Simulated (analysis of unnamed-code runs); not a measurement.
# Configuration-coordinate diagram: In_Li in LiCl

In on a Li site (In_Li) in LiCl (Fm3̄m), neutral, in a supercell of 64 atoms. The excited state was held by fixing the occupations (ΔSCF, r²SCAN). Points are runs on the straight line between the two relaxed structures, lines harmonic fits. The two panels have one scale, with a break between them.

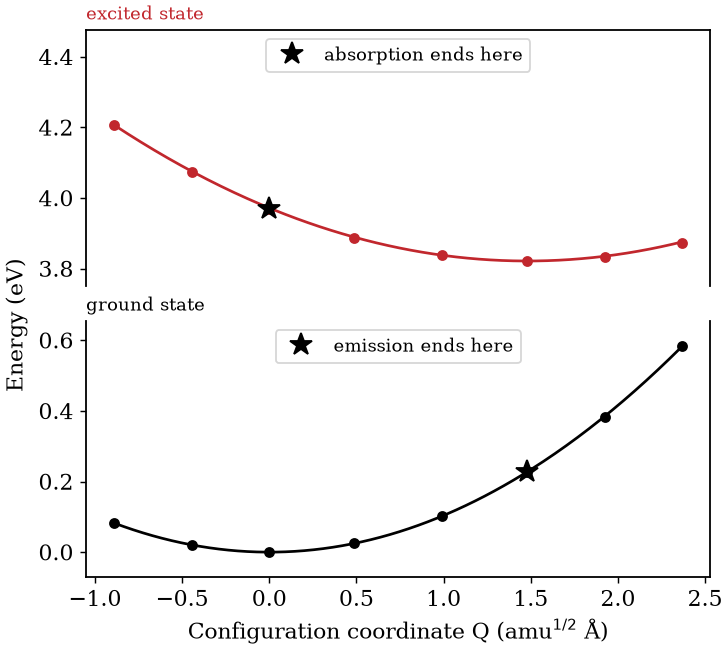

The two minima lie 1.48 amu¹ᐟ² Å apart, and the upper one is 3.82 eV higher. Absorption, straight up from the ground state's minimum, takes 3.97 eV and emission gives back 3.59 eV, so the Stokes shift is 0.37 eV. The zero-phonon line between the minima is at 3.82 eV. The curvatures amount to vibrations of 29 meV below and 24 meV above; with the relaxation energies of 0.23 and 0.15 eV this gives Huang–Rhys factors of 7.7 and 6.2. One effective coordinate stands for all vibrations here.

Unless a measurement is named, the values are calculated.

Measured cost of this study's runs, whether or not they are used above, all on 4 threads of Arm Neoverse V1, shared host:

| run | level | formula | atoms | charge | k-mesh | cutoff | runs | wall time |
| --- | --- | --- | --- | --- | --- | --- | --- | --- |
| relaxation of atoms | r2SCAN | Li31InCl32 | 64 | 0 | 1×1×1 | 500 eV | 1 | 69 s |
| relaxation of atoms | r2SCAN, spin-polarised | Li31InCl32 | 64 | +1 | 1×1×1 | 500 eV | 1 | 2.6 min |
| write-host-input (post-processing) | r2SCAN | LiCl | 2 | 0 | – | – | 2 | 0.56 to 0.78 s each |
| SCF | r2SCAN | LiCl | 64 | 0 | 1×1×1 | 500 eV | 2 | 18 s each |
| SCF, from a saved state | r2SCAN | Li31InCl32 | 64 | 0 | 1×1×1 | 500 eV | 2 | 10 to 21 s each |
| SCF and fields at the nuclei, from a saved state | r2SCAN, spin-polarised | Li31InCl32 | 64 | +1 | 1×1×1 | 500 eV | 1 | 37 s |
| SCF and bands | r2SCAN | LiCl | 2 | 0 | 9×9×9 | 500 eV | 1 | 1.3 s |
| place-levels (post-processing) | r2SCAN | Li31InCl32 | 64 | 0 | – | – | 1 | 0.25 s |
| SCF, from a saved state | r2SCAN, spin-polarised | Li31InCl32 | 64 | 0 | 1×1×1 | 500 eV | 20 | 6.2 s to 5 min each |
| relaxation of atoms, from a saved state | r2SCAN, spin-polarised | Li31InCl32 | 64 | 0 | 1×1×1 | 500 eV | 1 | 1.9 min |

Each time is that of one step. Some steps read the files of earlier runs, which need not all be listed here.
